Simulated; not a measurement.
# Pair distributions of amorphous ZrO₂

Amorphous ZrO₂ at 5.31 g/cm³. 84 atoms were melted at 5000 K with the pair potential of Pedone and co-workers (2006) and cooled to 300 K at 50 K/ps. After that cell and atoms were relaxed with PBE, which took the density from 5.04 to 5.31 g/cm³. g(r) compares the number of pairs at each distance with that of a uniform spread of atoms; distances are smeared by 0.07 Å.

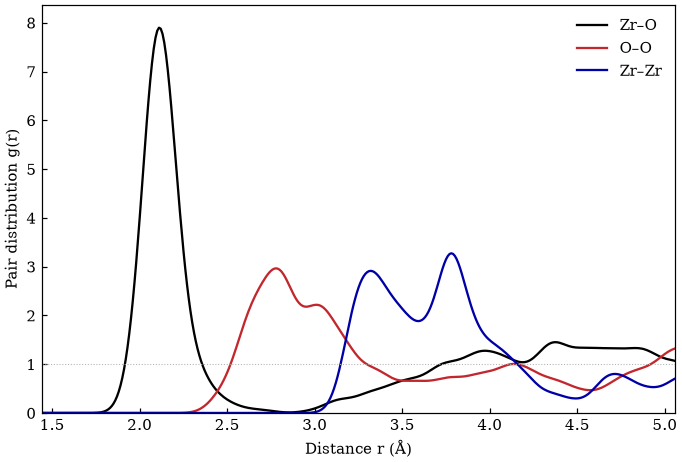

**Which pair of atoms stands closest, and where is its first peak?** Zr–O, at 2.11 Å.

**How many O neighbours has a Zr atom, and does the number depend on a cutoff?** The Zr–O bonds average 2.15 Å, with a spread of 0.12 Å. Any cutoff between 2.73 and 2.98 Å counts the same neighbours: 6.29 for each Zr atom on average.

Unless a measurement is named, the values are calculated.

Run time: 3.9 min on 4 threads of Arm Neoverse V1, shared host (cell relaxation, PBE, ZrO2, 84 atoms, k-mesh 1×1×1, cutoff 420 eV).
